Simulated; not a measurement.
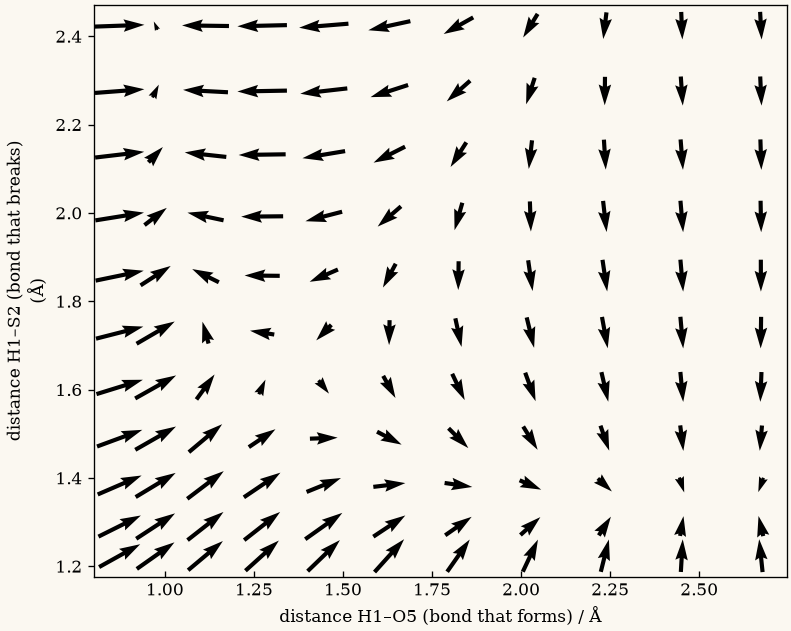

The reacting system CH₃NOS (one molecule; an intramolecular 1,3-shift). The first coordinate is: distance H1–O5 (bond that forms); the second: distance H1–S2 (bond that breaks). Relaxed at each point: all other coordinates. The scan uses an 11 × 11 grid. Points are written as (first, second). The reference is spin-restricted, so regions where a bond is pulled apart into radicals lie too high. These are results of RKS CAM-B3LYP-D4/def2-SVP, not measurements.

In the figure: arrows along the force (downhill), their lengths compressed.

Question: The arrows alone are given. Where is the energy lowest?

Answer: The arrows converge at about (2.549 Å, 1.345 Å) (read from the interpolated surface).

The energy map of the same scan:

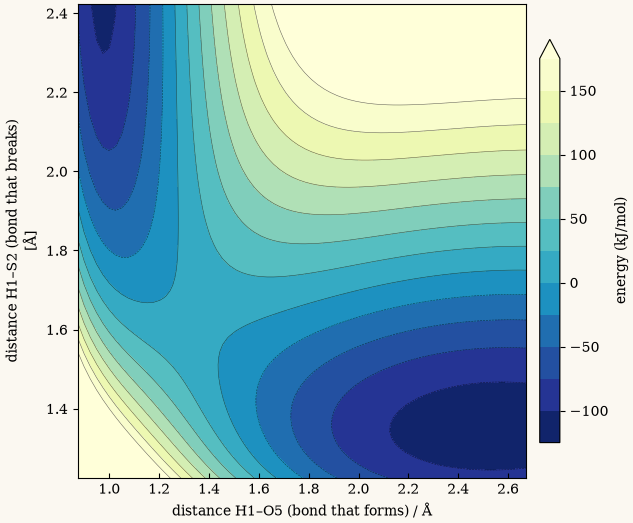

Energies are in kJ/mol, from a guessed transition structure relaxed with its forming and breaking bonds held; between grid points the surface is interpolated.

Time and hardware: the run behind this (7 atoms in its input) took 20 min of wall time on one thread of Arm Neoverse V2. Launch command: `dft run input.yaml --threads 1 --pin off --max-ram 2560MiB --backend cpu --events-out ev --progress --plain --runs-dir out`. The host was shared, and the program was a development build.
